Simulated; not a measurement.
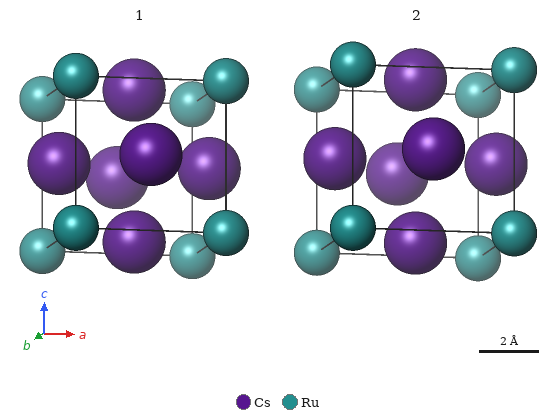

Two geometries of crystalline Cs$_{3}$Ru (built on the Cu3Au (L1_2)_221 type), drawn at one scale. One is the start of a relaxation, the other its converged end. A spheres-only model of the cell of the calculation, seen from a free direction.

Computed with an electronic-structure code, DFT PBE, scalar-relativistic, plane waves, PAW. Settings: plane-wave cutoff 420 eV; k-point mesh 10 × 10 × 10; occupations gaussian; smearing width 0.1 eV; no spin polarisation; cell and atoms relaxed; force threshold 0.01 eV/Å; at most 80 steps.

### Which of the two is the end point?

Structure 2 is the relaxed one. Case: Cu3Au (L1_2) type (Pm-3m, No. 221). Over 4 accepted moves (6 points after the start) the energy falls by 0.193 eV per cell of the calculation. All forces vanish by symmetry, so only the cell relaxes. Pressure: 2.09 GPa at the start and 0.01 GPa at the end. At 2 points the geometry stayed and the basis and grid were re-selected for the new cell (energy shift of 3.1 meV per cell of the calculation at most each time). No atom moves by more than 0.005 Å relative to the cell. The drawn cell changes as follows: a = b = c 5.265 → 5.657 Å (+7.4 %); the volume changes by +24.0 %. Near-neighbour distances that change, for instance: Cs–Cs 3.723 → 4.000 Å, Cs–Ru 3.723 → 4.000 Å. The space group stays Pm-3m (No. 221).

The PBE cell relaxation behind this (4 atoms in its input) took 1.9 min of wall time on one thread of Arm Neoverse V1, with a peak memory of 0.54 GiB. Command: `dft run input.yaml --threads 1 --pin off --max-ram 2560MiB --backend cpu --events-out ev --progress --plain --runs-dir out`. The host was shared, and the program was a development build.
